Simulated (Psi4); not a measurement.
# C3H8O (1-propanol): DSD-PBEP86/cc-pVDZ (density fitting for correlation)

What is the vertical ionisation energy of C3H8O (1-propanol) at DSD-PBEP86/cc-pVDZ (density fitting for correlation)? Input form: an ASE script.

The calculation is run with Psi4 1.11.

1 further run of the same task is left out (set aside as unsound or not needed).

**1. The molecule**

C3H8O: 12 atoms, total charge 0, spin state singlet. As SMILES, `CCCO`. Geometry: relaxed at PBE0-D4/def2-TZVP. This is one conformer, not always the lowest.

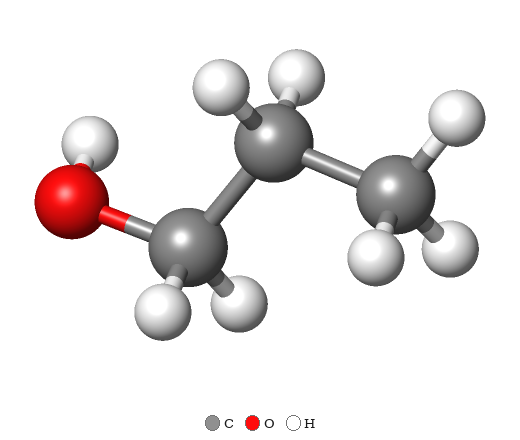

Viewed from a chosen angle; carbon grey, oxygen red, hydrogen white.

**2. The energy at DSD-PBEP86/cc-pVDZ (density fitting for correlation)**

c3h8o.xyz reads:

```xyz
12
C3H8O
C     -0.969100     1.139200    -0.250500
C     -0.161900     0.113800     0.526800
C      0.802100    -0.651000    -0.358500
O      1.602700    -1.571400     0.351900
H     -1.556100     0.666100    -1.042600
H     -1.662800     1.676100     0.399200
H     -0.316500     1.879500    -0.721400
H     -0.839700    -0.597900     1.015100
H      0.408200     0.599300     1.325000
H      0.247500    -1.152600    -1.166000
H      1.500700     0.042600    -0.835000
H      1.022000    -2.198800     0.790000
```

c3h8o_ase.py reads:

```python
import numpy as np
from ase.calculators.psi4 import Psi4
from ase.io import read

a = read('c3h8o.xyz')
calc = Psi4(atoms=a, method='dsd-pbep86', basis='cc-pVDZ', memory='1600MB', num_threads=1, charge=0, multiplicity=1, label='psi4-calc', reference='rks')
calc.psi4.set_options({'puream': True, 'e_convergence': 1e-09, 'd_convergence': 1e-08, 'scf_type': 'pk', 'dft_radial_points': 99, 'dft_spherical_points': 590, 'num_frozen_docc': 4})
a.calc = calc

print(f'energy: {a.get_potential_energy():.6f} eV')
```

Started as:

```
$ python c3h8o_ase.py
```

psi4-calc.dat:

```text
[...]
  Running in c1 symmetry.
[...]
  Nuclear repulsion =  130.787040559122971
[...]
  Multiplicity = 1
[...]
  Nalpha       = 17
  Nbeta        = 17
[...]
    Number of basis functions: 96
[...]
   @RKS iter   1:  -193.46010250020595   -4.76863e-01   5.64514e-03 DIIS/ADIIS
[...]
   @RKS iter  11:  -193.61676070807135   -1.98952e-12   4.54999e-09 DIIS
[...]
    Orbital Energies [Eh]
    ---------------------
    Doubly Occupied:
       1A    -20.052375     2A    -10.901461     3A    -10.856914
       4A    -10.855691     5A     -1.242053     6A     -0.966256
       7A     -0.835835     8A     -0.744266     9A     -0.627209
      10A     -0.577971    11A     -0.538598    12A     -0.529068
      13A     -0.491642    14A     -0.452991    15A     -0.444769
      16A     -0.417483    17A     -0.376063
[...]
  @RKS Final Energy:  -193.61676070807135
   => Energetics <=
    Nuclear Repulsion Energy =            130.7870405591229712
    One-Electron Energy =                -521.2922738261968334
    Two-Electron Energy =                 204.8514435401630180
    DFT Exchange-Correlation Energy =      -7.9629709811604865
    Empirical Dispersion Energy =           0.0000000000000000
    VV10 Nonlocal Energy =                  0.0000000000000000
    Total Energy =                       -193.6167607080713537
[...]
 Multipole Moments:
 ------------------------------------------------------------------------------------
     Multipole            Electronic (a.u.)      Nuclear  (a.u.)        Total (a.u.)
 ------------------------------------------------------------------------------------
 L = 1.  Multiply by 2.5417464519 to convert [e a0] to [Debye]
 Dipole X            :          3.0030602           -3.6735455           -0.6704853
 Dipole Y            :         -2.9466926            2.9724535            0.0257609
 Dipole Z            :          0.7928786           -0.7696612            0.0232174
 Magnitude           :                                                    0.6713815
[...]
```

Standard output:

```text
energy: -5277.557091 eV
```

It took 50 s on 1 thread of Intel Xeon Platinum 8259CL at 2.50GHz (Skylake/Cascade Lake), shared host; peak memory 0.87 GiB.

**3. The doublet cation at the same level**

c3h8o.xyz is that of step 2.

run.py reads:

```python
import numpy as np
from ase.calculators.psi4 import Psi4
from ase.io import read

atoms = read('c3h8o.xyz')
calc = Psi4(atoms=atoms, method='dsd-pbep86', basis='cc-pVDZ', memory='1600MB', num_threads=1, charge=1, multiplicity=2, label='c3h8o', reference='uks')
calc.psi4.set_options({'puream': True, 'e_convergence': 1e-09, 'd_convergence': 1e-08, 'scf_type': 'pk', 'dft_radial_points': 99, 'dft_spherical_points': 590, 'num_frozen_docc': 4, 'maxiter': 200})
atoms.calc = calc

print(f'energy: {atoms.get_potential_energy():.6f} eV')
```

Started as:

```
$ python run.py
```

c3h8o.dat:

```text
[...]
  Running in c1 symmetry.
[...]
  Nuclear repulsion =  130.787040559122971
[...]
  Multiplicity = 2
[...]
  Nalpha       = 17
  Nbeta        = 16
[...]
    Number of basis functions: 96
[...]
   @UKS iter   1:  -193.11861323122909   -1.35374e-01   4.36371e-03 ADIIS/DIIS
[...]
   @UKS iter  20:  -193.25528682319617   -5.03064e-12   7.95627e-09 DIIS
[...]
   @S^2 Observed:                7.593778968E-01
[...]
    Orbital Energies [Eh]
    ---------------------
    Alpha Occupied:
       1A    -20.521317     2A    -11.174132     3A    -11.084087
       4A    -11.031605     5A     -1.680065     6A     -1.211316
       7A     -1.099797     8A     -0.999347     9A     -0.973833
      10A     -0.915810    11A     -0.889406    12A     -0.792684
      13A     -0.729976    14A     -0.700755    15A     -0.672931
      16A     -0.638813    17A     -0.626014
    Alpha Virtual:
      18A     -0.109546    19A     -0.041602    20A     -0.011670
      21A     -0.004382    22A      0.041707    23A      0.050055
      24A      0.054303    25A      0.086070    26A      0.087412
[...]
  @UKS Final Energy:  -193.25528682319617
   => Energetics <=
    Nuclear Repulsion Energy =            130.7870405591229712
    One-Electron Energy =                -512.1535012788488075
    Two-Electron Energy =                 195.9622654052990072
    DFT Exchange-Correlation Energy =      -7.8510915087693185
    Empirical Dispersion Energy =           0.0000000000000000
    VV10 Nonlocal Energy =                  0.0000000000000000
    Total Energy =                       -193.2552868231961725
[...]
 Multipole Moments:
 ------------------------------------------------------------------------------------
     Multipole            Electronic (a.u.)      Nuclear  (a.u.)        Total (a.u.)
 ------------------------------------------------------------------------------------
 L = 1.  Multiply by 2.5417464519 to convert [e a0] to [Debye]
 Dipole X            :          4.0035694           -3.6735455            0.3300239
 Dipole Y            :         -4.2237098            2.9724535           -1.2512563
 Dipole Z            :          0.8935337           -0.7696612            0.1238726
 Magnitude           :                                                    1.2999625
[...]
```

Standard output:

```text
energy: -5267.221136 eV
```

Run time: 88 s. Hardware: 1 thread of Intel Xeon Platinum 8259CL at 2.50GHz (Skylake/Cascade Lake), shared host; peak memory 0.87 GiB.

**4. Outcome**

At DSD-PBEP86/cc-pVDZ (density fitting for correlation), 4 core orbitals frozen:

| quantity | value |
| --- | --- |
| singlet C3H8O: total energy | -193.94665 Eh |
| singlet C3H8O: HOMO energy (SCF part's orbitals) | -10.23 eV |
| singlet C3H8O: LUMO energy (SCF part's orbitals) | 3.71 eV |
| singlet C3H8O: HOMO–LUMO gap (SCF part's orbitals) | 13.94 eV |
| doublet cation: total energy | -193.56681 Eh |
| doublet cation: HOMO energy (SCF part's orbitals) (highest over α and β) | -17.01 eV |
| doublet cation: LUMO energy (SCF part's orbitals) (lowest over α and β) | -9.35 eV |
| doublet cation: ⟨S²⟩ | 0.759 |
| vertical ionisation energy (to the doublet cation) | 10.336 eV |

Removing an electron at fixed nuclei costs 10.34 eV (238 kcal/mol). The negative HOMO energy of the first species, 10.23 eV, lies 0.10 eV below that difference.
